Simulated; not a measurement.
# FH$_{3}$Si···H$_{4}$OSi: what the fields show

Input file:

```
crystal:
  periodic: [false, false, false]
  atoms:
    - { symbol: Si, position_ang: [0.485611, 0.092024, -0.077804] }
    - { symbol: H, position_ang: [0.072109, -0.230597, 1.299153] }
    - { symbol: H, position_ang: [1.972758, 0.011911, -0.150784] }
    - { symbol: F, position_ang: [0.079098, 1.619649, -0.433553] }
    - { symbol: H, position_ang: [-0.117086, -0.857706, -1.047342] }
    - { symbol: O, position_ang: [-2.313962, 0.13656, 0.604093] }
    - { symbol: Si, position_ang: [-3.457317, -1.007491, 0.176276] }
    - { symbol: H, position_ang: [-2.83743, -2.357441, -0.009959] }
    - { symbol: H, position_ang: [-4.527601, -1.126657, 1.213682] }
    - { symbol: H, position_ang: [-4.044349, -0.539389, -1.106544] }
    - { symbol: H, position_ang: [-1.778631, -0.019963, 1.410581] }
basis:
  gaussian: { orbitals: def2-SVP }
hamiltonian:
  xc: pbe0
  dispersion: d4
relax:
  f_tol: 0.03
  max_steps: 50
output:
  orbitals: {}
```

Launched as:

```sh
dft run input.yaml --threads 2 --pin off --max-ram 3072MiB --backend cpu --events-out ev --progress --plain --runs-dir out
```

The fields are those of the run's last geometry, not of the input's.

Theory: RKS PBE0-D4/def2-SVP.

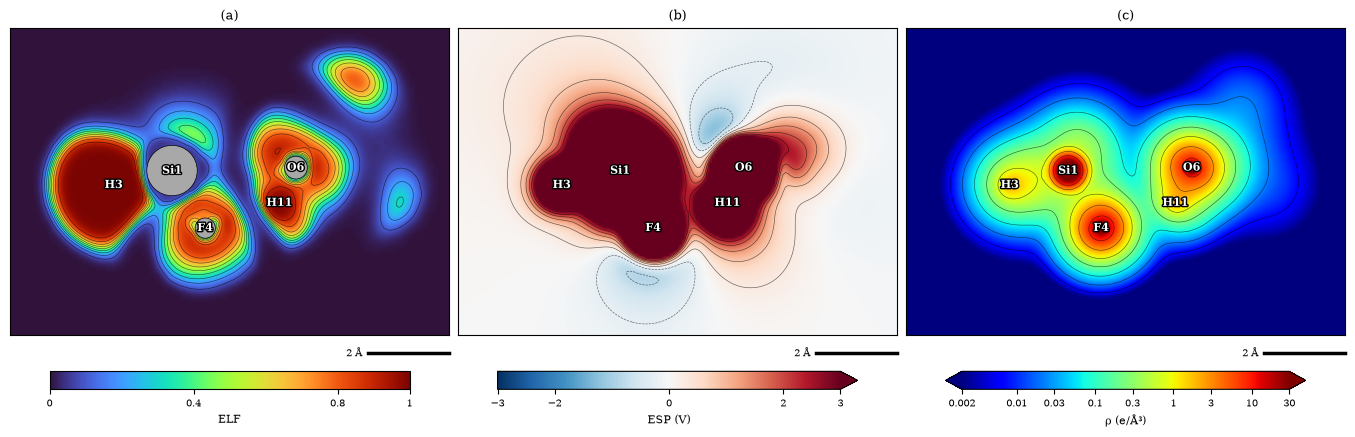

Figure 1. (a) electron localisation function; (b) electrostatic potential; (c) total electron density on the plane of atoms H3, Si1 and F4. Grey discs cover the atomic cores in the ELF map.

### What does the map show?

The plane passes through Si, H, F and O nuclei.
F4···H11 (1.94 Å): the density falls to about 0.16 e/Å³ on the way; the ELF dips to about 0.05 between them: a closed-shell contact with the geometry of a hydrogen bond.
Si–F (1.64 Å): the density is about 0.96 e/Å³ at the midpoint; the ELF peaks at about 0.85 in the valence shell of F, 0.6 Å from its nucleus, and is about 0.50 at the midpoint.
O–H (0.97 Å): the density is about 3.7 e/Å³ at the midpoint; the ELF climbs to about 1 towards the hydrogen, as it does in any bond to H (an ordinary covalent bond to hydrogen).
Si–H (1.49 Å): ρ is about 0.79 e/Å³ halfway; the ELF climbs to about 1 towards the hydrogen.
The ELF also peaks beside F4 and O6, away from the bonds: lone-pair regions.
Outside the dense part of the complex the potential is most negative (−1.2 V) near O6.

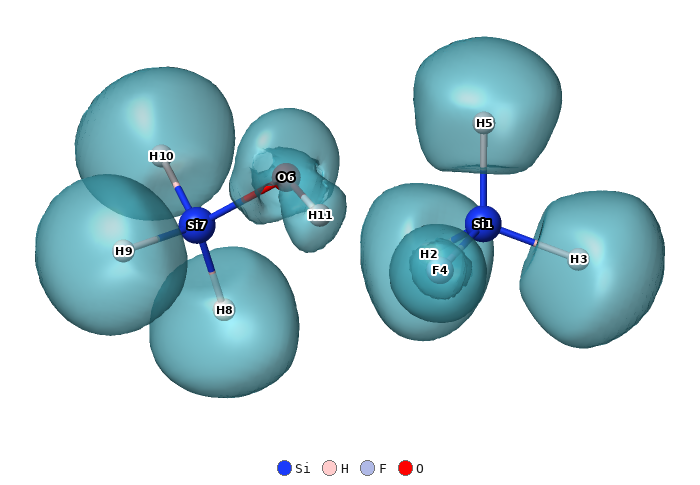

Figure 2. Isosurface of the ELF at 0.8 (cyan), seen from one side. Only the valence region is drawn (cores and ρ < 0.01 e/Å³ removed).

### Where are the electrons localised?

At this value the surface marks out six regions around hydrogen nuclei, one region wrapped around F (its lone pairs, merged into a ring or cap) and one joined region spread over several atoms (H, O), in which their bonds and any lone pairs are merged.

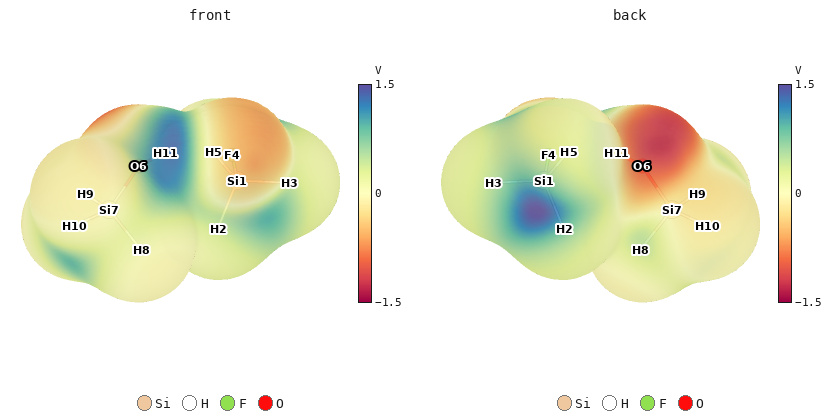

Figure 3. The molecular electrostatic potential painted on the density surface at 0.001 e/bohr³, seen from the front and from behind; the colour scale runs from red (negative) to blue (positive).

### Which sites attract a positive test charge, and which a negative one?

A positive charge is drawn to the negative regions and a negative charge to the positive ones. The most negative region (about −1.2 V) lies over O6, the most positive (about +1.4 V) over Si1 and H11. O6 is a likely acceptor of a hydrogen bond.

Run time: the PBE0-D4/def2-SVP relaxation behind this (11 atoms in its input) took 59 s of wall time on 2 threads of Arm Neoverse V2, with a peak memory of 0.2 GiB. The host was shared, so the time is rough. The program was a development build.
